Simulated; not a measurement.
# Band extrema and thermoelectric coefficients of AlGa3P4 (ordered alloy, x = 0.75, cubic ordering, run in its primitive cell, cell built by hand), part 2 of 3

Wanted: the gap, valleys, effective masses and constant-relaxation-time transport of AlGa3P4 (ordered alloy, x = 0.75, cubic ordering, run in its primitive cell, cell built by hand).

DFT r2SCAN, scalar-relativistic, plane waves, PAW; PAW set soft_1.

So far. Step 2 (A first look on a coarse mesh): The cell starts near rest (0.3 GPa), and the mesh shows a gap of 1.94 eV. The relaxed cell has a = 5.459 Å (conventional setting).

The structure was built from a prototype and need not be the compound's stable phase.

## Step 5: Band mesh and path

A mesh of 8×8×8 points at fixed density shows where the extrema lie and feeds the interpolation.

input.yaml

```yaml
crystal:
  lattice:
    - [5.4594223085, 0.0, 0.0]
    - [0.0, 5.4594223085, 0.0]
    - [0.0, 0.0, 5.4594223085]
  atoms:
    - { symbol: Ga, position: [0.0, 0.0, 0.5] }
    - { symbol: Ga, position: [0.0, 0.5, 0.0] }
    - { symbol: Ga, position: [0.5, 0.0, 0.0] }
    - { symbol: Al, position: [0.5, 0.5, 0.5] }
    - { symbol: P, position: [0.2500176304, 0.2500176304, 0.7499823696] }
    - { symbol: P, position: [0.2500176304, 0.7499823696, 0.2500176304] }
    - { symbol: P, position: [0.7499823696, 0.2500176304, 0.2500176304] }
    - { symbol: P, position: [0.7499823696, 0.7499823696, 0.7499823696] }
kpoints:
  mp_grid: { grid: [4, 4, 4] }
  band_path:
    path:
      - [[0.0, 0.0, 0.0], [0.0, 0.5, 0.0], [0.5, 0.5, 0.0], [0.0, 0.0, 0.0], [0.5, 0.5, 0.5], [0.0, 0.5, 0.0]]
      - [[0.5, 0.5, 0.5], [0.5, 0.5, 0.0]]
    npoints: 8
hamiltonian:
  xc: r2scan
  pseudopotentials: { kind: paw, paw: { folder: soft_1 } }
scf:
  occupations: { method: gaussian, width: 0.01 }
  n_extra_bands: 14
output:
  eigenvalues: true
  boltztrap: { nscf_kmesh: [8, 8, 8] }
checkpoint:
  read: start.run
  write: ck
  compress: false
  write_wavefunctions: false
  write_every: 100000
```

On the command line:

```bash
$ dft run input.yaml --threads 4 --pin off --max-ram 9216MiB --backend cpu --events-out ev --progress --plain --runs-dir out
```

Numbers of over 12 decimals in the logs are rounded to 6 here.

Output:

```text
[...]
Crystal: 8 atoms, lattice volume = 162.720 Å³
Basis set: ecut = 500 eV, 4139 PW (Γ), exchange–correlation on 160×160×160 points (64 copies of the dense FFT grid, shifted against one another)
Bands: 45, of which v1, the nominal top of the filled ones, is band 31 counted from 1 (30 counted from 0)
Symmetry: 24 space group operations
[...]
k-points: 10 of 64 (time reversal used)
[...]
Stability of the state it starts from, as read at its close in the unpolarized treatment: not read negative (Ritz values of 1 − χ₀K, real part plus size of imaginary part, from 0.88 to 1.0, by its mixing steps under the symmetry group of the SCF that read it)
[...]
SCF iter   3: F=-14952.516168 eV  HF=-14952.516168 eV  |F-HF|=8.91e-10  |Δ(HF+E_count)|=  8.84e-10  Δρ=8.58e-7  dr2=1.29e-9  dr2_τ=4.20e-11  ethr=5.79e-12  ⟨swp⟩=1.4  Hψ=1157  notcnv=0
SCF 1 converged in 3 iterations: F = -14952.516168 eV  dr2 = 1.29e-9
[...]
NSCF: frozen V_eff on 50 k-points
[...]
SCF converged after 3 iterations
Free energy (F): -14952.516168 eV
[...]
Internal energy: -14952.516168 eV  (E = F + TS)
E sigma→0 (E₀):  -14952.516168 eV
Fermi energy:    7.293307 eV
[...]
--- Band table (eV; the first three rows and the last of 10) ---
  k-point 0: bands = [... 27 lower, 3.7114, 6.3220, 6.3220, 6.3220, 8.2646, 8.2646, 8.2646, 8.3448, ... 10 higher]
  k-point 1: bands = [... 27 lower, 3.9591, 4.9542, 5.7129, 5.7129, 8.3070, 9.1625, 9.3809, 9.3809, ... 10 higher]
  k-point 2: bands = [... 27 lower, 4.6239, 4.6239, 4.7685, 4.7685, 8.8698, 9.0401, 10.4595, 10.5520, ... 10 higher]
  k-point 9: bands = [... 27 lower, 5.2639, 5.3141, 5.3141, 5.3141, 8.4226, 8.4226, 8.4226, 9.5194, ... 10 higher]
```

The job ended after 32 s (4 threads of AMD EPYC (Zen 3), shared host; peak memory 0.82 GiB; 2 min of CPU time).

Electronic bands along the path, in eV, zero at the Fermi level of the run; v1 is the highest filled band, c1 the lowest empty one:

```csv
point,v4,v3,v2,v1,c1,c2,c3,c4
Γ,-3.58,-0.97,-0.97,-0.97,0.97,0.97,0.97,1.05
X,-2.67,-2.67,-2.52,-2.52,1.58,1.75,3.17,3.26
M,-2.15,-2.12,-2.12,-2.06,2.53,2.68,2.68,2.99
Γ,-3.58,-0.97,-0.97,-0.97,0.97,0.97,0.97,1.05
R,-2.03,-1.98,-1.98,-1.98,1.13,1.13,1.13,2.23
X,-2.67,-2.67,-2.52,-2.52,1.58,1.75,3.17,3.26
jump to R,-2.03,-1.98,-1.98,-1.98,1.13,1.13,1.13,2.23
M,-2.15,-2.12,-2.12,-2.06,2.53,2.68,2.68,2.99
```

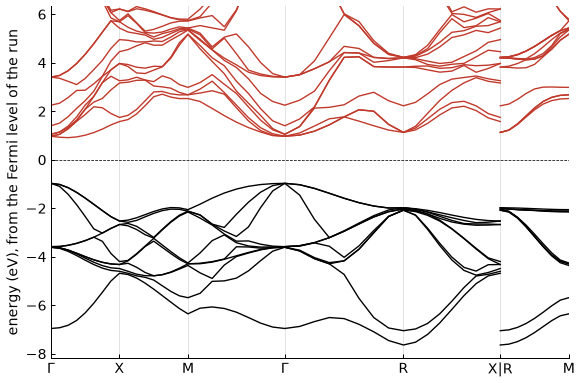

Electronic bands along the path; lines of filled and empty bands in two colours.

The path shows an indirect gap of 1.88 eV (valence top at Γ, conduction bottom between Γ and X). The least direct gap is 1.94 eV.

## Step 6: Locating the extrema

An extremum need not lie on a mesh point. Small steps around each candidate give slope and curvature, and a Newton step moves towards the true extremum.

input.yaml, the sections that differ from step 5:

```yaml
kpoints:
  mp_grid: { grid: [4, 4, 4] }
output:
  eigenvalues: true
  eigenstates:
    kpoints:
      - [0.0, 0.0, 0.125]
      - [0.0625, 0.0, 0.125]
      - [0.0, 0.0625, 0.125]
      - [0.0, 0.0, 0.1875]
      - [0.044194174, 0.044194174, 0.125]
      - [0.044194174, -0.044194174, 0.125]
      - [0.044194174, 0.0, 0.169194174]
      - [0.044194174, 0.0, 0.080805826]
      - [0.0, 0.044194174, 0.169194174]
      - [0.0, 0.044194174, 0.080805826]
      - [-0.0625, 0.0, 0.125]
      - [0.0, -0.0625, 0.125]
      - [0.0, 0.0, 0.0625]
      - [-0.044194174, -0.044194174, 0.125]
      - [-0.044194174, 0.044194174, 0.125]
      - [-0.044194174, 0.0, 0.080805826]
      - [-0.044194174, 0.0, 0.169194174]
      - [0.0, -0.044194174, 0.080805826]
      - [0.0, -0.044194174, 0.169194174]
# crystal, hamiltonian, scf, checkpoint: as in step 5
```

Output:

```text
[...]
Crystal: 8 atoms, lattice volume = 162.720 Å³
Basis set: ecut = 500 eV, 4139 PW (Γ), exchange–correlation on 160×160×160 points (64 copies of the dense FFT grid, shifted against one another)
Bands: 45, of which v1, the nominal top of the filled ones, is band 31 counted from 1 (30 counted from 0)
Symmetry: 24 space group operations
[...]
k-points: 10 of 64 (time reversal used)
[...]
SCF iter   3: F=-14952.516168 eV  HF=-14952.516168 eV  |F-HF|=8.91e-10  |Δ(HF+E_count)|=  8.84e-10  Δρ=8.58e-7  dr2=1.29e-9  dr2_τ=4.20e-11  ethr=5.79e-12  ⟨swp⟩=1.4  Hψ=1157  notcnv=0
SCF 1 converged in 3 iterations: F = -14952.516168 eV  dr2 = 1.29e-9
[...]
SCF converged after 3 iterations
Free energy (F): -14952.516168 eV
[...]
Internal energy: -14952.516168 eV  (E = F + TS)
E sigma→0 (E₀):  -14952.516168 eV
Fermi energy:    7.293307 eV
[...]
--- Band table (eV; the first three rows and the last of 10) ---
  k-point 0: bands = [... 27 lower, 3.7114, 6.3220, 6.3220, 6.3220, 8.2646, 8.2646, 8.2646, 8.3448, ... 10 higher]
  k-point 1: bands = [... 27 lower, 3.9591, 4.9542, 5.7129, 5.7129, 8.3070, 9.1625, 9.3809, 9.3809, ... 10 higher]
  k-point 2: bands = [... 27 lower, 4.6239, 4.6239, 4.7685, 4.7685, 8.8698, 9.0401, 10.4595, 10.5520, ... 10 higher]
  k-point 9: bands = [... 27 lower, 5.2639, 5.3141, 5.3141, 5.3141, 8.4226, 8.4226, 8.4226, 9.5194, ... 10 higher]
```

It took 14 s on 4 threads; peak memory 0.74 GiB; 52 s of CPU time.

## Step 7: Search between mesh points

input.yaml, the sections that differ from step 6:

```yaml
output:
  eigenvalues: true
  eigenstates:
    kpoints:
      - [0.0, 0.0, 0.116067372]
      - [0.020833333, 0.0, 0.116067372]
      - [0.0, 0.020833333, 0.116067372]
      - [0.0, 0.0, 0.136900706]
      - [0.014731391, 0.014731391, 0.116067372]
      - [0.014731391, -0.014731391, 0.116067372]
      - [0.014731391, 0.0, 0.130798764]
      - [0.014731391, 0.0, 0.101335981]
      - [0.0, 0.014731391, 0.130798764]
      - [0.0, 0.014731391, 0.101335981]
      - [-0.020833333, 0.0, 0.116067372]
      - [0.0, -0.020833333, 0.116067372]
      - [0.0, 0.0, 0.095234039]
      - [-0.014731391, -0.014731391, 0.116067372]
      - [-0.014731391, 0.014731391, 0.116067372]
      - [-0.014731391, 0.0, 0.101335981]
      - [-0.014731391, 0.0, 0.130798764]
      - [0.0, -0.014731391, 0.101335981]
      - [0.0, -0.014731391, 0.130798764]
# crystal, kpoints, hamiltonian, scf, checkpoint: as in step 6
```

Output:

```text
[...]
Crystal: 8 atoms, lattice volume = 162.720 Å³
Basis set: ecut = 500 eV, 4139 PW (Γ), exchange–correlation on 160×160×160 points (64 copies of the dense FFT grid, shifted against one another)
Bands: 45, of which v1, the nominal top of the filled ones, is band 31 counted from 1 (30 counted from 0)
Symmetry: 24 space group operations
[...]
k-points: 10 of 64 (time reversal used)
[...]
--- Band table (eV; the first three rows and the last of 10) ---
  k-point 0: bands = [... 27 lower, 3.7114, 6.3220, 6.3220, 6.3220, 8.2646, 8.2646, 8.2646, 8.3448, ... 10 higher]
  k-point 1: bands = [... 27 lower, 3.9591, 4.9542, 5.7129, 5.7129, 8.3070, 9.1625, 9.3809, 9.3809, ... 10 higher]
  k-point 2: bands = [... 27 lower, 4.6239, 4.6239, 4.7685, 4.7685, 8.8698, 9.0401, 10.4595, 10.5520, ... 10 higher]
  k-point 9: bands = [... 27 lower, 5.2639, 5.3141, 5.3141, 5.3141, 8.4226, 8.4226, 8.4226, 9.5194, ... 10 higher]
[key lines of the parts left out:]
SCF converged after 3 iterations
Free energy (F): -14952.516168 eV
Fermi energy:    7.293307 eV
```

It took 15 s on 4 threads; peak memory 0.73 GiB; 56 s of CPU time.

## Step 8: Effective masses

Central differences along 13 directions give the curvature at each extremum. Two step lengths are used, which the caption names.

input.yaml, the sections that differ from step 7:

```yaml
output:
  eigenvalues: true
  eigenstates:
    kpoints:
      - [0.0, 0.0, 0.11619003]
      - [0.006951152, 0.0, 0.11619003]
      - [0.0, 0.006951152, 0.11619003]
      - [0.0, 0.0, 0.123141182]
      - [0.004915207, 0.004915207, 0.11619003]
      - [0.004915207, -0.004915207, 0.11619003]
      - [0.004915207, 0.0, 0.121105236]
      - [0.004915207, 0.0, 0.111274823]
      [... 151 more points cut here ...]
# crystal, kpoints, hamiltonian, scf, checkpoint: as in step 7
```

Output:

```text
[...]
Crystal: 8 atoms, lattice volume = 162.720 Å³
Basis set: ecut = 500 eV, 4139 PW (Γ), exchange–correlation on 160×160×160 points (64 copies of the dense FFT grid, shifted against one another)
Bands: 45, of which v1, the nominal top of the filled ones, is band 31 counted from 1 (30 counted from 0)
Symmetry: 24 space group operations
[...]
k-points: 10 of 64 (time reversal used)
[...]
SCF iter   3: F=-14952.516168 eV  HF=-14952.516168 eV  |F-HF|=8.91e-10  |Δ(HF+E_count)|=  8.84e-10  Δρ=8.58e-7  dr2=1.29e-9  dr2_τ=4.20e-11  ethr=5.79e-12  ⟨swp⟩=1.4  Hψ=1157  notcnv=0
SCF 1 converged in 3 iterations: F = -14952.516168 eV  dr2 = 1.29e-9
[...]
SCF converged after 3 iterations
Free energy (F): -14952.516168 eV
[...]
Internal energy: -14952.516168 eV  (E = F + TS)
E sigma→0 (E₀):  -14952.516168 eV
Fermi energy:    7.293307 eV
[...]
--- Band table (eV; the first three rows and the last of 10) ---
  k-point 0: bands = [... 27 lower, 3.7114, 6.3220, 6.3220, 6.3220, 8.2646, 8.2646, 8.2646, 8.3448, ... 10 higher]
  k-point 1: bands = [... 27 lower, 3.9591, 4.9542, 5.7129, 5.7129, 8.3070, 9.1625, 9.3809, 9.3809, ... 10 higher]
  k-point 2: bands = [... 27 lower, 4.6239, 4.6239, 4.7685, 4.7685, 8.8698, 9.0401, 10.4595, 10.5520, ... 10 higher]
  k-point 9: bands = [... 27 lower, 5.2639, 5.3141, 5.3141, 5.3141, 8.4226, 8.4226, 8.4226, 9.5194, ... 10 higher]
```

The job ended after 66 s (4 threads; peak memory 1.2 GiB; 4.3 min of CPU time).

This step gave:

```yaml
gap: 1.884 eV
least_direct_gap_at_the_extrema: 1.943 eV
```

Principal masses from central differences at 0.008 and 0.03 1/Å; none where several bands meet, where no mass tensor could be fitted or where the gap at the point is too small for a parabola. Band extrema:

```csv
band,point,k1,k2,k3,valleys in the zone,degeneracy,E - E_VBM (eV),direct gap there (eV),m1 (m_e),m2 (m_e),m3 (m_e),DOS mass of one valley (m_e),conductivity mass (m_e),non-parabolicity (1/eV)
conduction,Γ-X 0.23,0,0,0.1162,6,1,1.884,2.039,0.244,0.244,0.835,0.368,0.319,-
conduction,R,-0.5,-0.5,-0.5,1,3,2.101,3.108,-,-,-,-,-,-
valence,Γ,0,0,0,1,3,0,1.943,-,-,-,-,-,-
```

Cartesian directions of the cell. Directional masses, by row:

```csv
band,point,branch from the edge,offset from the edge (eV),m along 100 (m_e),m along 010 (m_e),m along 001 (m_e),m along 110 (m_e),m along 101 (m_e),m along 011 (m_e),m along 111 (m_e)
conduction,Γ-X 0.23,1,0,0.244,0.244,0.837,0.244,0.377,0.377,0.319
conduction,R,1,0,0.209,0.209,0.209,0.373,0.373,0.373,0.507
conduction,R,2,0,0.197,0.197,0.197,0.197,0.197,0.197,0.155
conduction,R,3,0,0.197,0.197,0.197,0.139,0.139,0.139,0.155
valence,Γ,1,0,0.425,0.425,0.425,3.51,3.51,3.51,1.02
valence,Γ,2,0,0.425,0.425,0.425,0.424,0.424,0.424,1.02
valence,Γ,3,0,0.149,0.149,0.149,0.114,0.114,0.114,0.106
```

Band alignment, in eV, zero at the valence-band maximum:

```csv
,energy (eV)
conduction Γ-X 0.23,1.88
conduction R,2.10
conduction R,2.10
conduction R,2.10
valence Γ,0.00
valence Γ,0.00
valence Γ,0.00
```

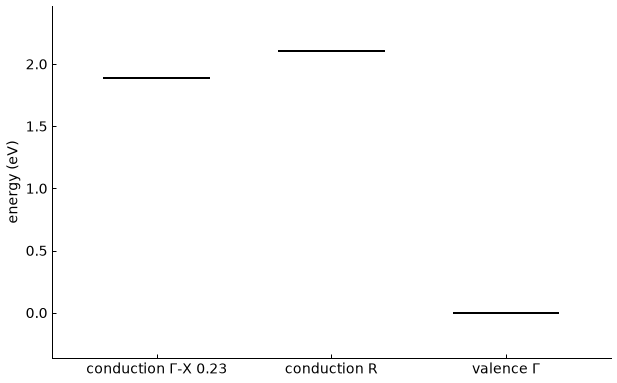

Band alignment.

The refined gap is 1.884 eV, 58 meV under the value on the ground-state mesh, which misses an extremum. The valence top is threefold here, which spin–orbit coupling would split.

(Continued in part 3 of 3.)

[Launcher and loader lines and one remark on files are left out of these logs.]

[Logs are printed without paths, hosts, clocks, repeated set-up lines and the standing remarks that a program may print on its own settings, such as how far it seeks lower states.]

[Hosts, paths, dates, database ids (printed as entryN), source tags and the programs' standing remarks are cut or masked in the printed files.]
